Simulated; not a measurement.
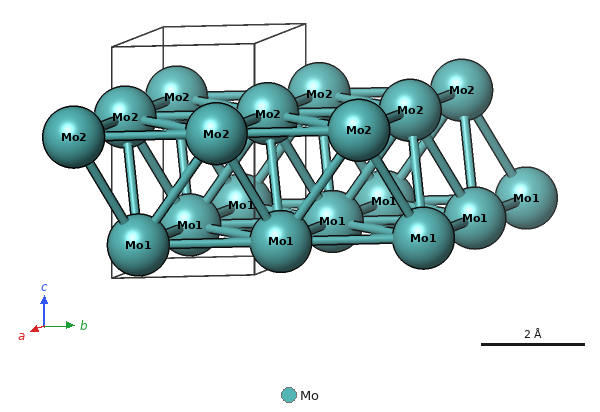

*The input geometry (ball-and-stick view of the cell of the calculation, repeated 3 × 3 × 1, seen slightly off an axis; atoms are numbered from 1 in the order of the input). An atom can appear more than once, as a periodic image.*

# Single-point calculation of Mo

System: Mo (2 atoms in the cell).
Method: DFT, LDA, all-electron LAPW.

The structure was built on a prototype by a generator; it need not be a known phase. The run did not end well. Figures and captions count atoms from 1; the log counts them from 0 in places.

The input:
```yaml
crystal:
  lattice:
    - [2.8252342238, 0.0, 0.0]
    - [-1.4126171119, 2.4467246095, 0.0]
    - [0.0, 0.0, 4.5768794426]
  atoms:
    - { symbol: Mo, position: [0.3333333333, 0.6666666667, 0.25] }
    - { symbol: Mo, position: [0.6666666667, 0.3333333333, 0.75] }
  symmetry: { detect: false }
kpoints:
  mp_grid: { grid: [12, 12, 7] }
scf:
  occupations: { method: fermi_dirac, width: 0.05 }
  lower_state_search: standard
hamiltonian:
  xc: lda
  pseudopotentials: { kind: all_electron, lapw: { basis_error: 0.001 } }
output:
  forces: true
  stress: true
  eigenvalues: true
  populations: true
```

Run as:
```bash
dft run input.yaml --threads 1 --pin off --max-ram 2048MiB --backend cpu --events-out ev --progress --plain --runs-dir out
```

Log:
```
Mo: projections on atomic orbitals take those of the free atom 1s2 2s2 2p6 3s2 3p6 3d10 4s2 4p6 4d5 5s1, of charge +0.00 (hamiltonian.pseudopotentials.projection_atoms)
LAPW: plane waves up to 7.866 Å⁻¹, error target 1.0e-3 eV per atom; small_component_spin mean_spin; Mo in spheres of 1.405 Å, 30 of its electrons in bands, Dirac shells [] (how accurate: hamiltonian.pseudopotentials.lapw.basis_error, Limitations)
Engine: dft, aarch64-unknown-linux-gnu
Pseudopotentials: kind: all_electron
Pseudopotential: Mo, LAPW, valence charge 30, lapw/all_electron/scalar/gaussian/Mo, Koelling and Harmon's equation, gaussian nucleus
Functional definition: SPW92
  exchange = slater_x
  correlation = pw_c
Crystal: 2 atoms, lattice volume = 31.638 Å³
Basis set: ecut = 235.76436275209377 eV, 263 PW (Γ), exchange–correlation at level 2
Bands: 36, of which v1, the nominal top of the filled ones, is band 30 counted from 1 (29 counted from 0)
Symmetry: 1 space group operations
k-points: 506 of 1008 (time reversal used)
Non-local potential: Mo, projectors of the file, none
Initial density: superposition of atomic densities (chi_scale 0.1, normalization cell)
Initial wavefunctions: plane waves of lowest kinetic energy (no species holds an atomic orbital)
Functional: x = slater, c = lda
iter 1 solved again at ethr=5.41e-4 eV; its pass at ethr=1.00e-1 eV (dr2=3.24e-1 eV) is discarded
SCF iter   1: F=—  HF=-220129.854387 eV  |F-HF|=—  |Δ(HF+E_count)|=         —  Δρ=4.26e-2  dr2=3.26e-1  ethr=5.41e-4  ⟨swp⟩=2.6  Hψ=112703  notcnv=0
preconditioner: auto → Kerker (q_TF=auto, 3.035 Å⁻¹)  [metal: Δε(μ)=0.005 eV  Ē_g=6.113 eV  σ=0.050 eV  W_gap=0.03  n_scr=22 (ndim 8)  ℏωp=22.9 eV  f_vac=0.000  D(μ)=3.04/eV (n_scr^D=36)]
SCF iter   2: F=—  HF=-220128.709200 eV  |F-HF|=—  |Δ(HF+E_count)|=    1.15e0  Δρ=1.58e-2  dr2=5.84e-2  ethr=5.41e-4  ⟨swp⟩=2.2  Hψ=57783  notcnv=0
SCF iter   3: F=—  HF=-220128.674574 eV  |F-HF|=—  |Δ(HF+E_count)|=   3.46e-2  Δρ=9.78e-3  dr2=2.56e-2  ethr=9.73e-5  ⟨swp⟩=2.0  Hψ=54989  notcnv=0
SCF iter   4: F=—  HF=-220128.669647 eV  |F-HF|=—  |Δ(HF+E_count)|=   4.93e-3  Δρ=4.01e-3  dr2=5.21e-3  ethr=4.27e-5  ⟨swp⟩=2.0  Hψ=52748  notcnv=0
iter 5 solved again at ethr=5.92e-7 eV; its pass at ethr=8.68e-6 eV (dr2=3.55e-4 eV) is discarded
SCF iter   5: F=—  HF=-220128.669925 eV  |F-HF|=—  |Δ(HF+E_count)|=   2.78e-4  Δρ=1.02e-3  dr2=3.54e-4  ethr=5.92e-7  ⟨swp⟩=2.0  Hψ=92792  notcnv=0
```

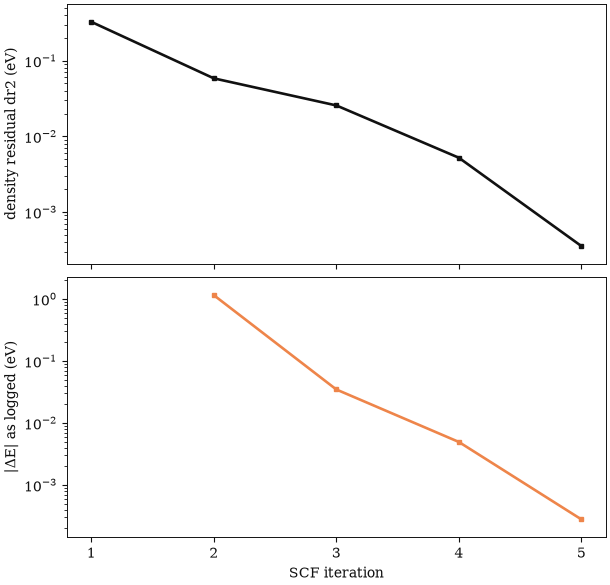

*Convergence of the self-consistent field: density residual dr2 and size of the energy change against the SCF iteration.*

The run ended after 5 iterations.

```
Error: SIGTERM received: cancelled by the caller after 5 completed SCF iterations
```

What the run reported:

| quantity | value |
| --- | --- |
| outcome | stopped at the time limit |
| space group (tolerance 0.01 Å) | P6₃/mmc (194) |
| hardware | 1 thread of Arm Neoverse V2, 112 GiB of memory available, shared host |
| wall time | 2.1 min |
| peak memory | 1.1 GiB |

Diagnosis:

Settings chosen away from the usual ones: crystal.symmetry = {"detect": false}, scf.lower_state_search = "standard". The run was cut off by its time limit, so the output is incomplete. The program warns: cancelled by the caller after 5 completed SCF iterations.
